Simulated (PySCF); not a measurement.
## Electronic structure of C5H10B2F2S in real space

```yaml
atoms:
  - { symbol: C, position_ang: [3.2143, 0.0470, 0.6663] }
  - { symbol: C, position_ang: [2.4118, -1.1411, 0.1745] }
  - { symbol: S, position_ang: [1.0457, -0.6268, -0.9491] }
  - { symbol: B, position_ang: [-0.1588, 0.0224, 0.1501] }
  - { symbol: C, position_ang: [-1.4844, 0.5974, -0.4562] }
  - { symbol: C, position_ang: [-1.3708, 1.8819, -1.2222] }
  - { symbol: C, position_ang: [-2.6740, -0.0250, -0.3296] }
  - { symbol: B, position_ang: [-2.8651, -1.3610, 0.3958] }
  - { symbol: F, position_ang: [-4.0411, -1.9566, 0.5293] }
  - { symbol: F, position_ang: [-1.8689, -2.0423, 0.9545] }
  - { symbol: H, position_ang: [2.5883, 0.7226, 1.2455] }
  - { symbol: H, position_ang: [3.6306, 0.5965, -0.1748] }
  - { symbol: H, position_ang: [4.0320, -0.2949, 1.2978] }
  - { symbol: H, position_ang: [1.9668, -1.6954, 0.9985] }
  - { symbol: H, position_ang: [3.0314, -1.8108, -0.4196] }
  - { symbol: H, position_ang: [0.0555, 0.0508, 1.2987] }
  - { symbol: H, position_ang: [-2.3379, 2.2174, -1.5890] }
  - { symbol: H, position_ang: [-0.9386, 2.6577, -0.5911] }
  - { symbol: H, position_ang: [-0.6962, 1.7373, -2.0657] }
  - { symbol: H, position_ang: [-3.5456, 0.4335, -0.7846] }
```

Geometry: GFN2-xTB.

Method: PySCF, PBE0/pcSseg-1, SCF density, gas phase, non-relativistic.

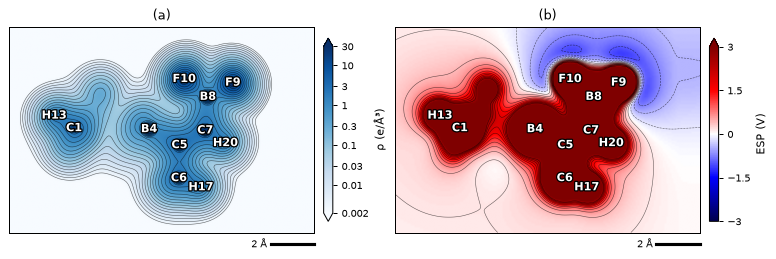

Figure 1. (a) electron density; (b) electrostatic potential on the plane of atoms C6, C5 and C7.

Q: Interpret the plot.

A: The plane passes through C, B, F and H nuclei. B–F (1.32 Å): ρ is about 2.2 e/Å³ halfway. C–C (1.35 Å): ρ at the midpoint is about 2.2 e/Å³. C–B (1.53 Å): ρ is about 1.5 e/Å³ halfway. C–H (1.08 Å): ρ at the midpoint is about 2 e/Å³. C–C (1.50 Å): ρ is about 1.7 e/Å³ halfway. In this plane, outside the dense part of the molecule, the potential is most negative (−1.1 V) near F9.

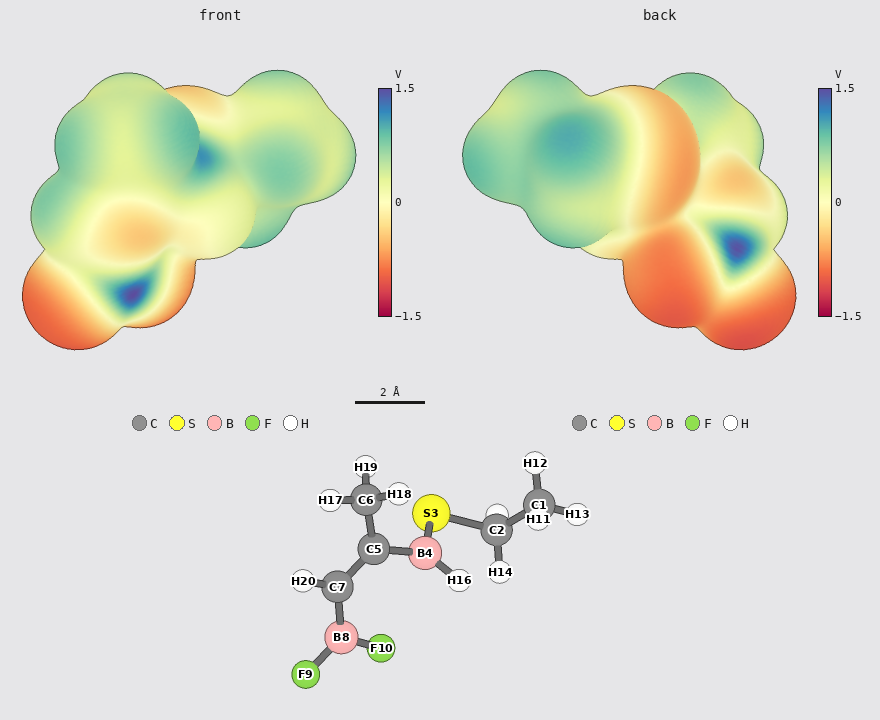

Figure 2. The electrostatic potential painted on the density surface at 0.002 e/bohr³, seen from the front and from behind; the colour scale runs from red (negative) to blue (positive). The bare structure is drawn below in the same view.

Q: Which sites attract a positive test charge, and which a negative one?

A: A positive charge is drawn to the negative regions and a negative charge to the positive ones. The most negative region (about −1.0 V) lies over F9 and F10, the most positive (about +1.4 V) over B8.

Q: What dipole moment does the calculation give?

A: Its dipole moment is 3.24 D.

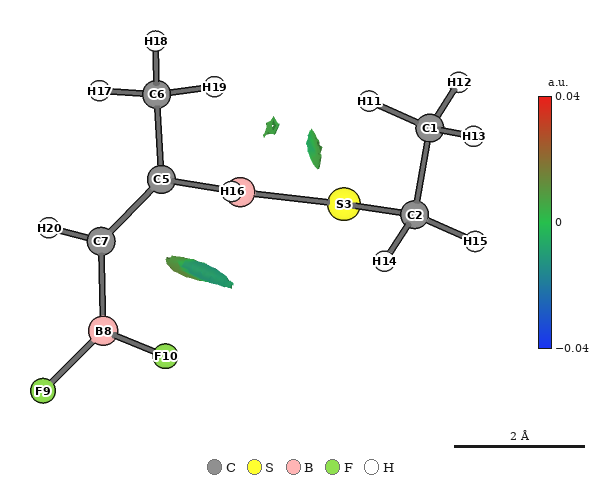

Figure 3. Non-covalent interaction (NCI) plot: the surface where the reduced density gradient is 0.5, for densities under 0.05 a.u., coloured by sign(λ₂)ρ; seen at a tilt.

Q: What holds or crowds the atoms apart from the covalent bonds?

A:
- Between B4 on one side and F10 on the other: a weak contact, attractive (blue-green) on one side and crowded (olive to red) on the other
- Between H11 and C1 on one side and B4 and H16 on the other: a weak contact (green)

The PBE0/pcSseg-1 NMR shielding run behind this (20 atoms in its input) took 1.7 min (wall time) on one thread of Arm Neoverse N1, with a peak memory of 1 GiB. The host was shared, so the time is rough.
